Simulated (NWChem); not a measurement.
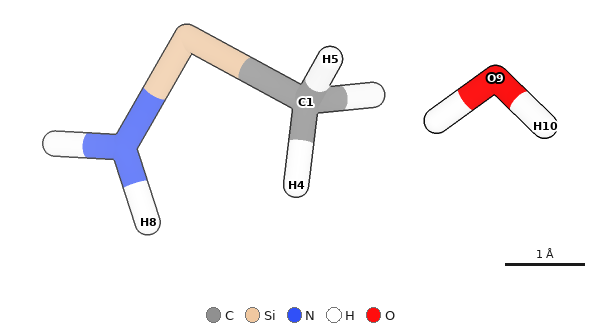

*The input geometry (stick view, seen at a tilt; atoms are numbered from 1 in the order of the input).*

Bond lengths as drawn: C–H 1.09 to 1.10 Å, C–Si 1.90 Å, H–N 1.01 Å, H–O 0.96 Å and N–Si 1.71 Å.

# Single-point calculation, with input and output: CH7NOSi

- system: CH7NOSi
- method: HF/3-21G, RHF (NWChem 7.3.0)

### The input
```
start work
memory total 2200 mb

geometry units atomic noautosym nocenter noautoz
C   -1.26896999   1.57189309  -1.03012751
Si   1.79956729   1.24893889   0.82142615
N    1.73985195  -1.94129675   1.31842412
H   -1.96136564  -0.17893817  -1.88466166
H   -1.08472169   3.00562830  -2.50789333
H   -2.72670472   2.27165867   0.27000407
H    3.09856503  -2.82474371   2.31882624
H    0.40381558  -3.15317811   0.69405861
O   -4.43148335   5.05771969  -5.59642392
H   -5.91992613   4.77868273  -6.59382137
H   -3.74434114   3.40547545  -5.30364865
end

basis spherical bse
* library 3-21G
end

scf
thresh 1e-08
maxiter 80
noprint "final vectors analysis"
end

task scf
```

Launch command:
```bash
nwchem work.nw > work.out
```

### Output
```
Northwest Computational Chemistry Package (NWChem) 7.3.0
             --------------------------------------------------------

           Job information
           ---------------

    nwchem branch   = 7.3.0
    use scalapack   = T
    input           = work.nw
    prefix          = work.
    data base       = ./work.db
    status          = startup
    nproc           =        1

           Memory information
           ------------------

    heap     =     72089596 doubles =      550.0 Mbytes
    stack    =     72089601 doubles =      550.0 Mbytes
    global   =    144179200 doubles =     1100.0 Mbytes (distinct from heap & stack)
    total    =    288358397 doubles =     2200.0 Mbytes
    verify   = yes
    hardfail = no

           Directory information
           ---------------------

  0 permanent = .
  0 scratch   = .

                                NWChem Input Module
                                -------------------

                             Geometry "geometry" -> ""
                             -------------------------

 Output coordinates in a.u. (scale by  1.000000000 to convert to a.u.)

  No.       Tag          Charge          X              Y              Z
 ---- ---------------- ---------- -------------- -------------- --------------
    1 C                    6.0000    -1.26896999     1.57189309    -1.03012751
    2 Si                  14.0000     1.79956729     1.24893889     0.82142615
    3 N                    7.0000     1.73985195    -1.94129675     1.31842412
    4 H                    1.0000    -1.96136564    -0.17893817    -1.88466166
    5 H                    1.0000    -1.08472169     3.00562830    -2.50789333
    6 H                    1.0000    -2.72670472     2.27165867     0.27000407
    7 H                    1.0000     3.09856503    -2.82474371     2.31882624
    8 H                    1.0000     0.40381558    -3.15317811     0.69405861
    9 O                    8.0000    -4.43148335     5.05771969    -5.59642392
   10 H                    1.0000    -5.91992613     4.77868273    -6.59382137
   11 H                    1.0000    -3.74434114     3.40547545    -5.30364865

      Atomic Mass
      -----------

      C                 12.000000
      Si                27.976930
      N                 14.003070
      H                  1.007825
      O                 15.994910

 Effective nuclear repulsion energy (a.u.)     145.8218206670

            Nuclear Dipole moment (a.u.)
            ----------------------------
        X                 Y               Z
 ---------------- ---------------- ----------------
   -17.6274597400    61.0937684300   -43.2303575700

            XYZ format geometry
            -------------------
    11
 geometry
 C                    -0.67151005     0.83181006    -0.54512004
 Si                    0.95229007     0.66091005     0.43468003
 N                     0.92069007    -1.02729007     0.69768005
 H                    -1.03791007    -0.09469001    -0.99732007
 H                    -0.57401004     1.59051012    -1.32712009
 H                    -1.44291010     1.20211009     0.14288001
 H                     1.63969012    -1.49479011     1.22707009
 H                     0.21369002    -1.66859012     0.36728003
 O                    -2.34504017     2.67643019    -2.96150021
 H                    -3.13269022     2.52877018    -3.48930025
 H                    -1.98142014     1.80210013    -2.80657020

 ==============================================================================
                                internuclear distances
 ------------------------------------------------------------------------------
       center one      |      center two      | atomic units |       a.u.
 ------------------------------------------------------------------------------
    2 Si               |   1 C                |     3.59840  |     3.59840
    3 N                |   2 Si               |     3.22927  |     3.22927
    4 H                |   1 C                |     2.06762  |     2.06762
    5 H                |   1 C                |     2.06720  |     2.06720
    6 H                |   1 C                |     2.07485  |     2.07485
    7 H                |   3 N                |     1.90457  |     1.90457
    8 H                |   3 N                |     1.90879  |     1.90879
   10 H                |   9 O                |     1.81332  |     1.81332
   11 H                |   9 O                |     1.81323  |     1.81323
 ------------------------------------------------------------------------------
                         number of included internuclear distances:          9
 ==============================================================================

 ==============================================================================
                                 internuclear angles
 ------------------------------------------------------------------------------
        center 1       |       center 2       |       center 3       |  degrees
 ------------------------------------------------------------------------------
    2 Si               |   1 C                |   4 H                |   114.98
    2 Si               |   1 C                |   5 H                |   110.74
    2 Si               |   1 C                |   6 H                |   107.88
    4 H                |   1 C                |   5 H                |   108.77
    4 H                |   1 C                |   6 H                |   108.02
    5 H                |   1 C                |   6 H                |   106.06
    1 C                |   2 Si               |   3 N                |    98.75
    2 Si               |   3 N                |   7 H                |   121.73
    2 Si               |   3 N                |   8 H                |   126.14
    7 H                |   3 N                |   8 H                |   112.13
   10 H                |   9 O                |  11 H                |   105.05
 ------------------------------------------------------------------------------
                            number of included internuclear angles:         11
 ==============================================================================

 Summary of "ao basis" -> "" (spherical)
 ------------------------------------------------------------------------------
       Tag                 Description            Shells   Functions and Types
 ---------------- ------------------------------  ------  ---------------------
 *                           3-21G                    on all atoms

                      Basis "ao basis" -> "ao basis" (spherical)
                      -----
  [basis functions not shown]

 Summary of "ao basis" -> "ao basis" (spherical)
 ------------------------------------------------------------------------------
       Tag                 Description            Shells   Functions and Types
 ---------------- ------------------------------  ------  ---------------------
 C                           3-21G                   5        9   3s2p
 Si                          3-21G                   7       13   4s3p
 N                           3-21G                   5        9   3s2p
 H                           3-21G                   2        2   2s
 O                           3-21G                   5        9   3s2p

                                 NWChem SCF Module
                                 -----------------

  ao basis        = "ao basis"
  functions       =    54
  atoms           =    11
  closed shells   =    21
  open shells     =     0
  charge          =   0.00
  wavefunction    = RHF
  input vectors   = atomic
  output vectors  = ./work.movecs
  use symmetry    = F
  symmetry adapt  = F

 Summary of "ao basis" -> "ao basis" (spherical)
 ------------------------------------------------------------------------------
       Tag                 Description            Shells   Functions and Types
 ---------------- ------------------------------  ------  ---------------------
 C                           3-21G                   5        9   3s2p
 Si                          3-21G                   7       13   4s3p
 N                           3-21G                   5        9   3s2p
 H                           3-21G                   2        2   2s
 O                           3-21G                   5        9   3s2p

 Forming initial guess at       0.0s

      Superposition of Atomic Density Guess
      -------------------------------------

 Sum of atomic energies:        -456.65242154

      Non-variational initial energy
      ------------------------------

 Total energy =    -458.161616
 1-e energy   =    -918.085998
 2-e energy   =     314.102561
 HOMO         =      -0.221437
 LUMO         =      -0.012562

 Starting SCF solution at       0.1s

 ----------------------------------------------
         Quadratically convergent ROHF

 Convergence threshold     :          1.000E-08
 Maximum no. of iterations :           80
 Final Fock-matrix accuracy:          1.000E-10
 ----------------------------------------------

              iter       energy          gnorm     gmax       time
             ----- ------------------- --------- --------- --------
                 1     -457.6383517116  1.06D+00  2.63D-01      0.1
                 2     -457.6997668681  3.01D-01  1.36D-01      0.3
                 3     -457.7065362230  5.06D-02  2.20D-02      0.3
                 4     -457.7067756595  1.36D-03  6.46D-04      0.6
                 5     -457.7067760476  1.16D-06  2.72D-07      1.0
                 6     -457.7067760476  7.81D-10  3.47D-10      1.3

       Final RHF  results
       ------------------

         Total SCF energy =   -457.706776047582
      One-electron energy =   -921.690704190965
      Two-electron energy =    318.162107476371
 Nuclear repulsion energy =    145.821820667012

        Time for solution =      1.3s

             Final eigenvalues
             -----------------

              1
    1  -68.2918
    2  -20.4244
    3  -15.4680
    4  -11.1404
    5   -6.0918
    6   -4.1850
    7   -4.1846
    8   -4.1828
    9   -1.3246
   10   -1.1349
   11   -0.9393
   12   -0.6854
   13   -0.6695
   14   -0.6597
   15   -0.5529
   16   -0.5457
   17   -0.5331
   18   -0.4775
   19   -0.4692
   20   -0.4176
   21   -0.3052
   22    0.0887
   23    0.1896
   24    0.2372
   25    0.2757
   26    0.2953
   27    0.3261
   28    0.3498
   29    0.3562
   30    0.3716
   31    0.3985

 center of mass
 --------------
 x =  -0.30413273 y =   1.49136782 z =  -0.95471995

 moments of inertia (a.u.)
 ------------------
        1005.758910131771         392.552447209310        -536.081286441601
         392.552447209310        1105.907436371456         435.034561377896
        -536.081286441601         435.034561377896         962.138382029673

  Mulliken analysis of the total density
  --------------------------------------

    Atom       Charge   Shell Charges
 -----------   ------   -------------------------------------------------------
    1 C    6     7.13   1.99  0.34  1.60  1.23  1.98
    2 Si  14    13.09   2.00  1.98  5.86  0.74  1.10  0.88  0.53
    3 N    7     8.09   1.99  0.36  1.82  1.33  2.59
    4 H    1     0.81   0.46  0.35
    5 H    1     0.77   0.46  0.31
    6 H    1     0.77   0.45  0.32
    7 H    1     0.66   0.44  0.22
    8 H    1     0.67   0.44  0.23
    9 O    8     8.74   1.99  0.42  2.11  1.49  2.74
   10 H    1     0.64   0.44  0.20
   11 H    1     0.63   0.44  0.19

       Multipole analysis of the density wrt the origin
       ------------------------------------------------

     L   x y z        total         open         nuclear
     -   - - -        -----         ----         -------
     0   0 0 0     -0.000000      0.000000     42.000000

     1   1 0 0     -0.636072      0.000000    -17.627460
     1   0 1 0     -1.591147      0.000000     61.093768
     1   0 0 1     -0.307448      0.000000    -43.230358

     2   2 0 0    -22.403494      0.000000    304.582137
     2   1 1 0     -0.978791      0.000000   -243.621119
     2   1 0 1      3.138335      0.000000    315.038449
     2   0 2 0    -31.833576      0.000000    334.268658
     2   0 1 1      1.584161      0.000000   -304.607068
     2   0 0 2    -21.044868      0.000000    365.920952

 Task  times  cpu:        1.3s     wall:        1.3s
 Total times  cpu:        1.3s     wall:        1.3s
```

### Key numbers

| quantity | value |
| --- | --- |
| outcome | converged |
| total energy | −457.706776 hartree |
| basis functions | 54 |
| dipole moment | 4.43 D |
| hardware | 1 thread of Intel Xeon (Granite Rapids), 16 GiB of memory available, shared host |
| wall time | 1.9 s |
| peak memory | 0.098 GiB |
